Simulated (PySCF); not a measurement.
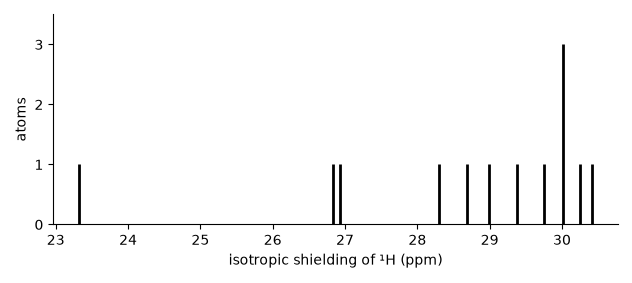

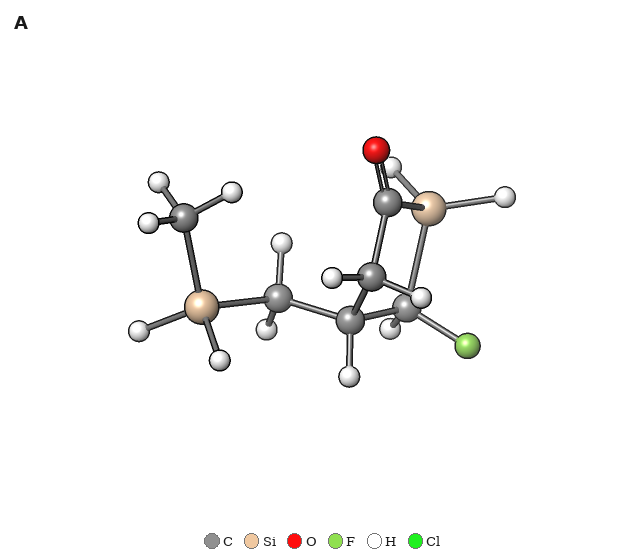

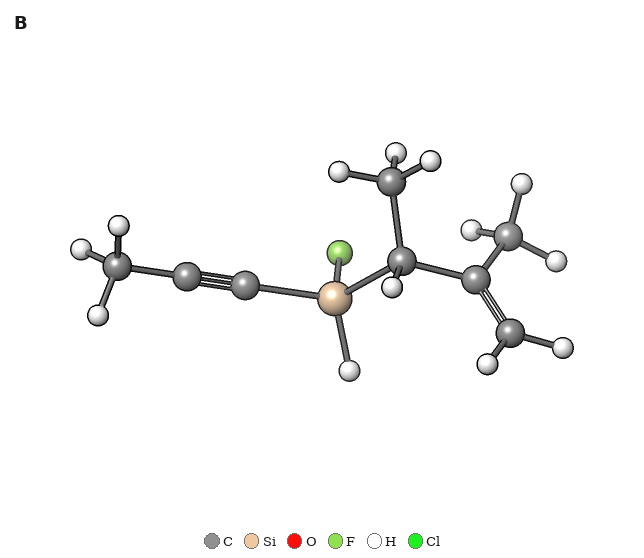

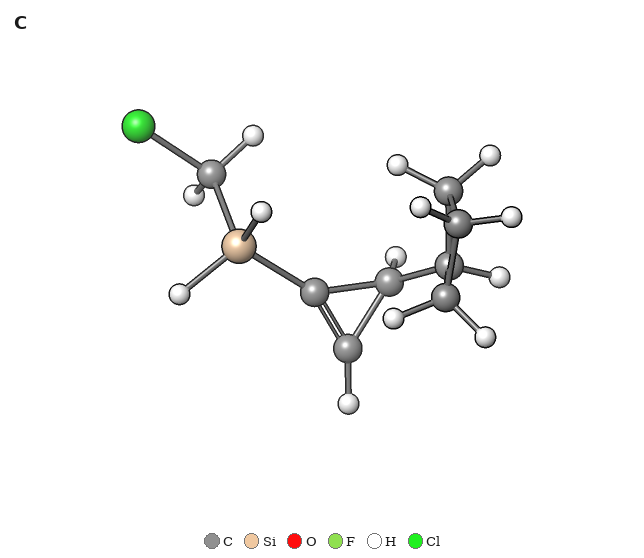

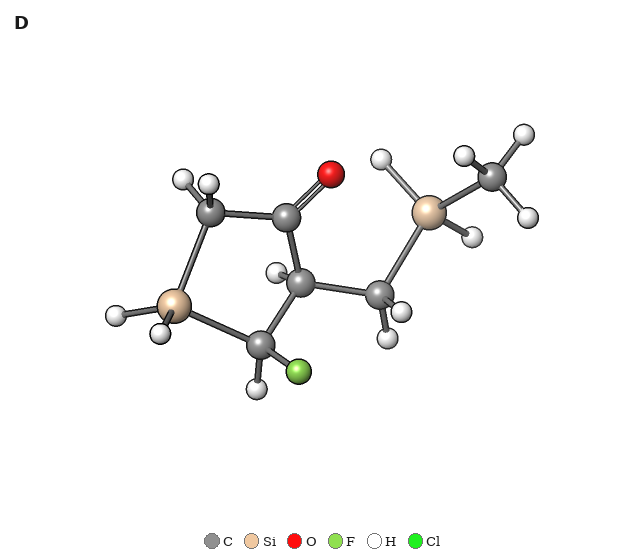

The sticks are computed shieldings of one of the molecules, for one fixed geometry (GFN2-xTB) with near-equal lines merged to their mean. Low shielding means a high chemical shift. Method: GIAO PBE0/pcSseg-1 NMR shielding, non-relativistic, gas phase (PySCF 2.14.0).

**Match the spectrum to a structure.**

C, `ClC[SiH2]C1=C[C@@H]1C1CCC1`. Its 13 H atoms give lines at 23.32, 26.83, 26.93, 28.30, 28.69, 28.99, 29.38, 29.76, 30.02 (3 atoms), 30.25, 30.42 ppm.

The geometry is semi-empirical. Around Si such bond lengths and angles can be off by a tenth of an ångström or more and by several degrees, and values that hang on the shape move with them.

Timing: 4 timed runs behind this (PBE0/pcSseg-1 NMR shielding; inputs of 23 atoms) needed 1.9 to 2.1 min of wall time each, on one thread of Arm Neoverse N1. The hosts were shared with other jobs.
